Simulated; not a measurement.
# 57SiO₂–27Al₂O₃–16BaO (mol %) glass: how the network is joined

A 57SiO₂–27Al₂O₃–16BaO (mol %) glass at 2.73 g/cm³. 149 atoms were melted at 4000 K with the pair potential of Pedone and co-workers (2006) and cooled to 300 K at 25 K/ps. After that the atoms were relaxed with revPBE in the fixed cell. The density was set from the start.

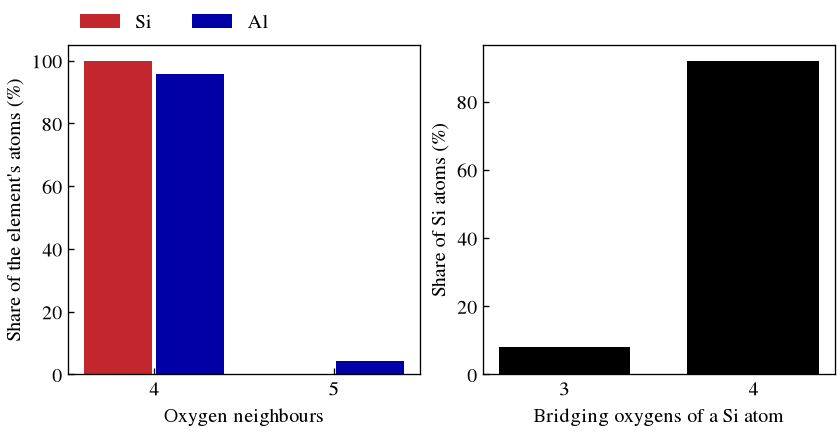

All 25 Si atoms have four oxygen neighbours. Of the 24 Al atoms 23 have four oxygen neighbours and 1 has five. Bonds to Ba aren't counted here. An oxygen bridges where it is bound to two or more Si or Al atoms: 90 of the 93 oxygens do, 3 hang on one such atom. On average a Si atom has 3.92 bridging oxygens. Of the 114 pairs of neighbouring units (each a Si or Al atom with its oxygens), 110 share a corner and 4 an edge.

Values given without a source come from calculations.

Measured cost: 11 min on 4 threads of Arm Neoverse N1, shared host (relaxation of atoms, revPBE, Ba7Al24Si25O93, 149 atoms, k-mesh 1×1×1, cutoff 420 eV).
